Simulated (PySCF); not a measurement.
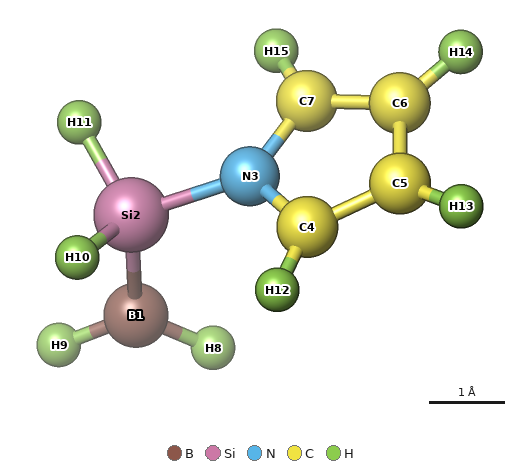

Figure 1. The structure as given in the input (ball-and-stick view, seen at a tilt; atoms are numbered from 1 in the order of the input).

**Excited-state calculation, with input and output: C₄H₈BNSi**

- system: C₄H₈BNSi, SMILES B[SiH2]n1cccc1
- method: TDDFT PBE0/def2-SVPD, vertical, gas phase, core orbitals frozen in the response (PySCF 2.14.0)

The geometry comes from this level: PBE0-D3(BJ)/def2-SVP. It belongs to a series of runs on one base structure; here: H on Si replaced by BH2.

## Input
```
{"job": {"kind": "uv", "xc": "PBE0", "basis": "def2-SVPD", "ip": true, "dynamic": false}, "charge": 0, "multiplicity": 1}
B     -2.767866     0.392303    -0.650818
Si    -1.565714    -1.160726    -0.225869
N      0.147623    -0.733008    -0.009577
C      1.064090    -0.557482    -1.024011
C      2.218309    -0.026142    -0.496010
C      2.000961     0.139465     0.900517
C      0.723281    -0.297707     1.164914
H     -2.356344     1.520810    -0.769377
H     -3.952874     0.199237    -0.797947
H     -1.611555    -2.163958    -1.335557
H     -1.993058    -1.815557     1.049837
H      0.825268    -0.839854    -2.048315
H      3.126112     0.206065    -1.049964
H      2.708635     0.524159     1.632705
H      0.177937    -0.346808     2.106183
```

The first line tells a small driver script what to run in PySCF; the rest is the geometry in Å.

Hardware: 1 CPU thread, shared host.

Launch command:
```bash
OMP_NUM_THREADS=1 python <driver script> task.json out
```

## Log
```
coarse grid: 13080 points
cycle   1  E = -525.5276653148  dE =  7.993e-01  |g| = 3.613e-01  |ddm| = 6.800e+00
cycle   2  E = -525.4995901075  dE =  2.808e-02  |g| = 4.867e-01  |ddm| = 1.796e+00
cycle   3  E = -525.5653302085  dE = -6.574e-02  |g| = 7.416e-02  |ddm| = 9.471e-01
cycle   4  E = -525.5662133260  dE = -8.831e-04  |g| = 4.853e-02  |ddm| = 2.061e-01
cycle   5  E = -525.5667754946  dE = -5.622e-04  |g| = 6.203e-03  |ddm| = 8.097e-02
cycle   6  E = -525.5667834077  dE = -7.913e-06  |g| = 2.741e-03  |ddm| = 1.675e-02
final grid: 121936 points
cycle   7  E = -525.6351292768  dE = -2.269e-05  |g| = 7.615e-03  |ddm| = 1.070e-01
cycle   8  E = -525.6351174371  dE =  1.184e-05  |g| = 1.064e-02  |ddm| = 2.607e-02
cycle   9  E = -525.6351437130  dE = -2.628e-05  |g| = 9.438e-04  |ddm| = 1.443e-02
cycle  10  E = -525.6351439070  dE = -1.940e-07  |g| = 3.725e-04  |ddm| = 2.018e-03
cycle  11  E = -525.6351439403  dE = -3.332e-08  |g| = 8.021e-05  |ddm| = 7.932e-04
cycle  12  E = -525.6351439420  dE = -1.674e-09  |g| = 2.864e-05  |ddm| = 2.185e-04
cycle  13  E = -525.6351439422  dE = -2.025e-10  |g| = 5.336e-06  |ddm| = 6.951e-05
```

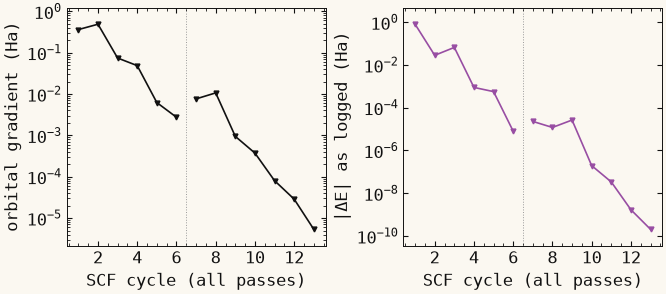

Figure 2. Convergence of the self-consistent field: orbital gradient and size of the energy change against the SCF cycle. The dotted line marks the change from a coarse to the final integration grid. The first 6 cycles use a coarse grid, the final grid takes over at cycle 7, and the field converges after 13 cycles in all.

```
converged SCF energy = -525.6351439422

Static polarisability (au): isotropic 95.720, principal 77.865 89.369 119.926

Singlet excitations
state   eV       nm        f      main configurations
  1   2.6572    466.6   0.01622   H->L 1.00
  2   3.2293    383.9   0.00023   H-1->L 0.96
  3   4.5982    269.6   0.00238   H-2->L 0.94
  4   5.3867    230.2   0.00040   H->L+1 0.93
  5   5.4484    227.6   0.00045   H-4->L 0.89
  6   6.0906    203.6   0.01195   H->L+3 0.95
  7   6.1003    203.2   0.02799   H-1->L+1 0.94
  8   6.2074    199.7   0.08410   H->L+2 0.88
  9   6.3556    195.1   0.05386   H-3->L 0.95
 10   6.4070    193.5   0.02696   H-1->L+2 0.44, H->L+4 0.24, H->L+6 0.21

Triplet excitations (Tamm-Dancoff, eV): 2.5905 2.7816 4.0441 4.1686
Vertical ionisation energy (delta-SCF) = 8.0986 eV
Vertical electron affinity (delta-SCF) = 0.9761 eV
```

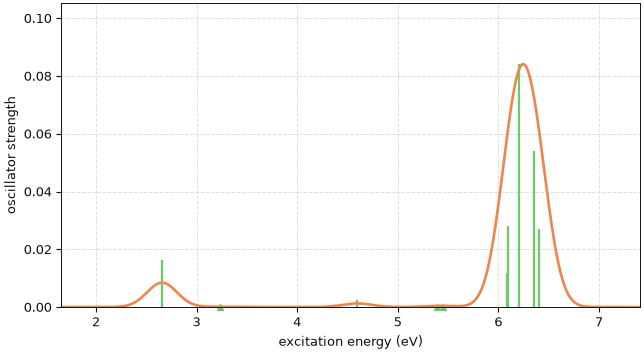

Figure 3. Computed excitations as sticks (degenerate states added up, dark ones marked on the axis), with a Gaussian envelope of 0.35 eV full width at half maximum, scaled to the tallest. Of the 10 states the lowest lies at 2.66 eV (f = 0.016); the strongest line is at 6.21 eV, or 200 nm (f = 0.084).

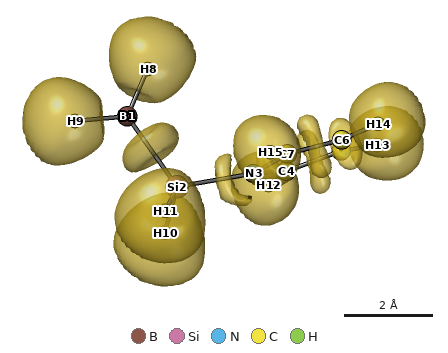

Figure 4. Isosurface of the ELF at 0.85 (yellow), seen from the side. Core shells and regions of very low density are left out. Values along some short contacts: C–N (1.38 Å): the ELF peaks at about 0.90 between the atoms, which marks localised, shared-pair bonding.

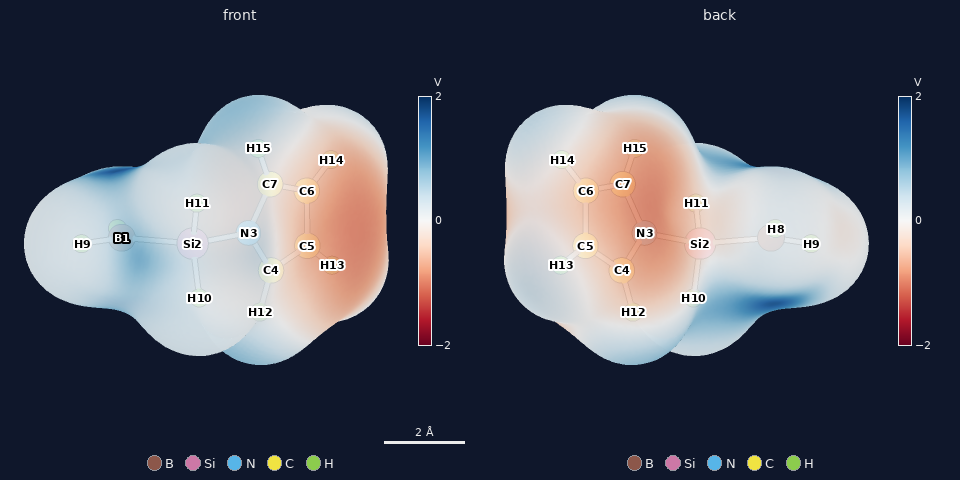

Figure 5. The electrostatic potential painted on the density surface at 0.001 e/bohr³, seen at a tilt and from behind; the colour scale runs from red (negative) to blue (positive). Its dipole moment is 1.59 D.

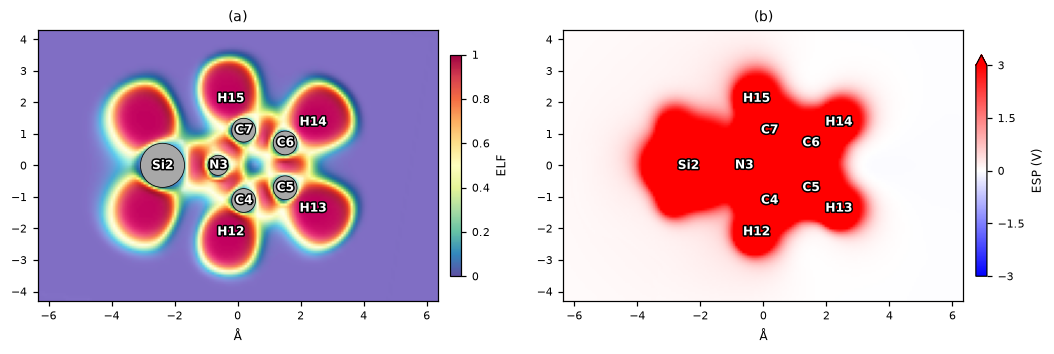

Figure 6. (a) ELF; (b) electrostatic potential on the plane of atoms C5, C6 and H14. Grey discs, where drawn, cover atomic cores. C–C (1.38 Å): the ELF peaks at about 0.95 between the atoms, which marks localised, shared-pair bonding. C–N (1.38 Å): the ELF peaks at about 0.90 between the atoms, which marks a covalent bond. Si–N (1.78 Å): the ELF peaks at about 0.95 between the atoms (a polar covalent bond). The potential has no marked negative region in this plane.

## Results in brief

```csv
quantity,value
outcome,converged
total energy,−525.635144 hartree
HOMO,−6.20 eV
LUMO,−2.71 eV
dipole moment,1.59 D
mean polarisability,95.72 a.u.
vertical ionisation energy,8.10 eV
vertical electron affinity,0.98 eV
lowest singlet excitation,2.66 eV
wall time,2.2 min
peak memory,0.87 GiB
```

Hardware: one thread of Arm Neoverse V2. The machine was shared with other jobs.
